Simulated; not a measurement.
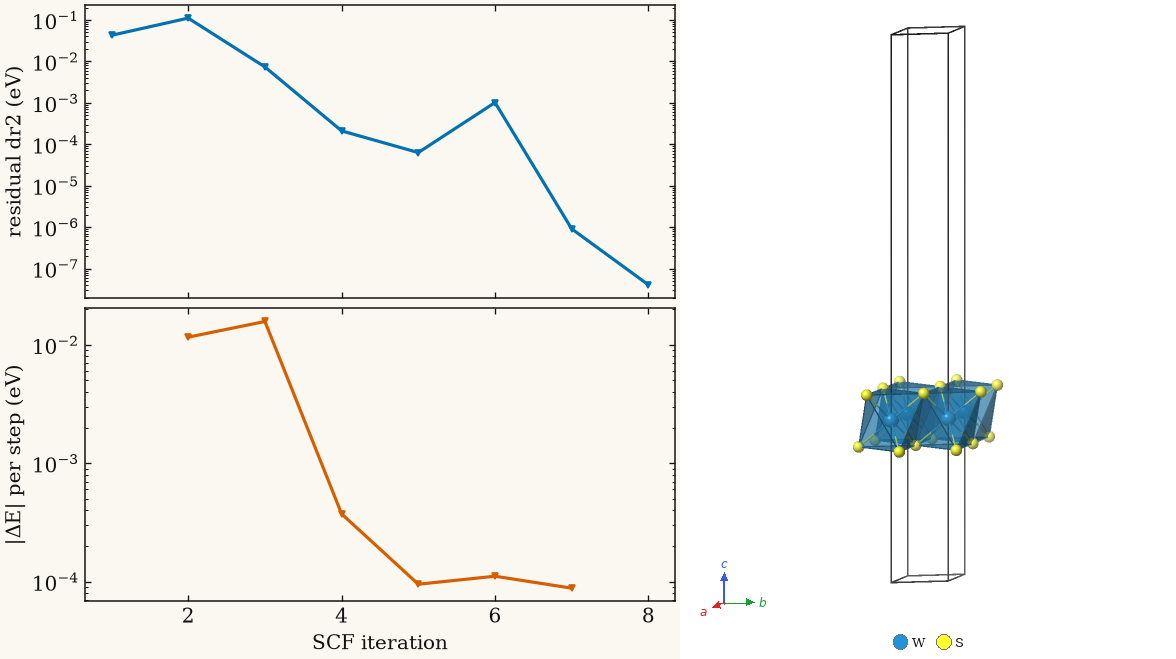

Beside the plot: the structure.

The plot shows the SCF iterations of a calculation: density residual dr2, step-to-step change of the Harris–Foulkes energy. Energy differences below 3 × 10⁻⁶ eV aren't drawn. The starting density is a sum of atomic densities corrected by a trained network.

WS₂ (slab, 3 atoms in the cell), run with an electronic-structure code.

```
crystal:
  lattice:
    - [3.2318841505, 0.0, 0.0]
    - [-1.6159420752, 2.7988937764, 0.0]
    - [0.0, 0.0, 30.3448279144]
  atoms:
    - { symbol: W, position: [0.0, 0.0, 0.2965909059] }
    - { symbol: S, position: [0.3333333333, 0.6666666667, 0.3474124203] }
    - { symbol: S, position: [0.6666666667, 0.3333333333, 0.2457693915] }
  periodic: [true, true, false]
  symmetry: { detect: false }
kpoints:
  mp_grid: { grid: [6, 6, 1] }
hamiltonian:
  xc: pbesol
scf:
  occupations: { method: fermi_dirac, width: 0.02 }
  n_extra_bands: 4
output:
  forces: true
  stress: true
  eigenvalues: true
```

Command:
```bash
dft run input.yaml --threads 4 --pin off --max-ram 4608MiB --backend cpu --events-out ev --progress --plain --runs-dir out
```

Question: Did the calculation converge?

Answer: Converged, in 8 iterations. The residual falls unevenly and jumps up by a factor of two or more twice on the way down, most sharply at step 6 (by a factor of about 15).

Question: What is the residual at the start and at the end?

Answer: It starts near 0.04 and ends near 4 × 10⁻⁸ eV.

Run time: the run behind this (3 atoms in its input) took 3.3 s of wall time on 4 threads of Arm Neoverse V1, with a peak memory of 0.5 GiB. The host was shared with other jobs. The program was a development build.
